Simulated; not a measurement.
# Layer-resolved density of states of 1T-BiTeI under honeycomb InAs

The density of states of 1T-BiTeI under honeycomb InAs, projected onto the atoms of each layer (LDA, 12 × 12 k-points in the plane). Symbols along the top name the layers, the dashed line is the valence edge. The brightest or darkest 1 % of values share one colour.

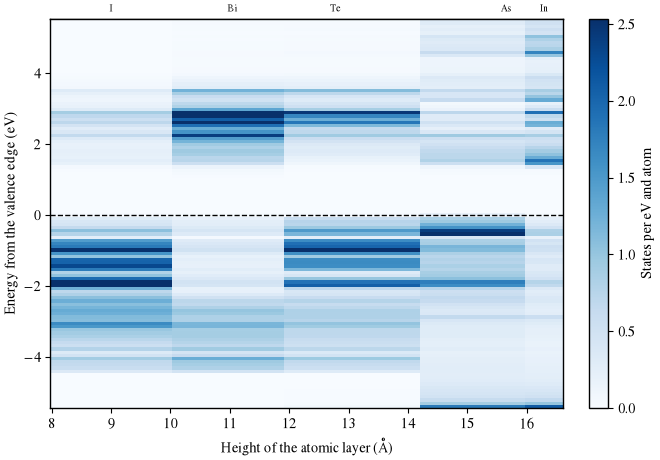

The lower sheet, 1T-BiTeI, has hardly any states from −0.1 to 1.5 eV, the upper one, honeycomb InAs, from 0.0 to 1.4 eV. One pair of edges nearly coincides, so the kind of alignment isn't certain. Spin–orbit coupling is left out. Both sheets share one cell in the plane, so at least one of them is strained.

Unless a measurement is named, the values are calculated.

Measured cost: 32 s on 4 threads of Arm Neoverse V1, shared host (SCF, bands and DOS, LDA, InBiTeAsI, 5 atoms, k-mesh 12×12×1, cutoff 420 eV).
